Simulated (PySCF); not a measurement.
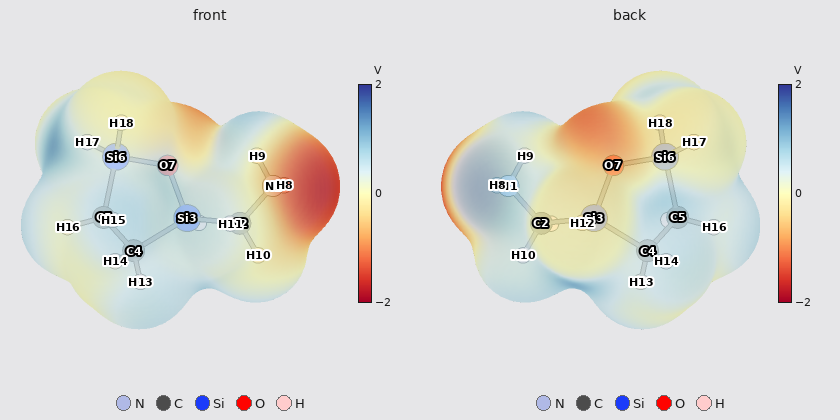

C3H11NOSi2. The electrostatic potential painted on the density surface at 0.001 e/bohr³, seen from the front and from behind; red is negative and blue positive.

Geometry: GFN2-xTB.

The calculation used PBE0/pcSseg-1, SCF density, gas phase, non-relativistic in PySCF.

Input

```
{"job": {"kind": "nmr", "xc": "PBE0", "basis": "pcSseg-1"}, "charge": 0, "multiplicity": 1}
N     -2.959724     0.560046    -0.059783
C     -1.988766    -0.500502    -0.335724
Si    -0.416177    -0.396988     0.745555
C      1.138639    -1.282733     0.085266
C      1.972884    -0.248527    -0.689772
Si     1.604525     1.472327     0.048249
O      0.125509     1.154406     0.681328
H     -3.250653     0.512655     0.911571
H     -2.507509     1.460705    -0.185118
H     -2.499722    -1.453626    -0.188620
H     -1.745511    -0.435637    -1.399779
H     -0.702703    -0.633607     2.162594
H      0.933512    -2.156194    -0.532783
H      1.715747    -1.638814     0.939490
H      1.665299    -0.256807    -1.737706
H      3.028740    -0.518751    -0.680217
H      2.477377     1.839917     1.159336
H      1.399775     2.528446    -0.935542
```

Command:

```sh
OMP_NUM_THREADS=1 python probes_run.py task.json out
```

**Where is the surface potential most negative and most positive?**

The most negative region (about −1.7 V, or −39 kcal/mol for a unit charge) lies over N1, the most positive (about +1.1 V, or +25 kcal/mol for a unit charge) over Si6. N1 is a likely acceptor of a hydrogen bond.

**How polar is the molecule by this calculation?**

Its dipole moment is 2.02 D.

The PBE0/pcSseg-1 NMR shielding run behind this (18 atoms in its input) took 66 s of wall time on one thread of Arm Neoverse N1, with a peak memory of 0.84 GiB. The host was shared with other jobs, which can slow a run.
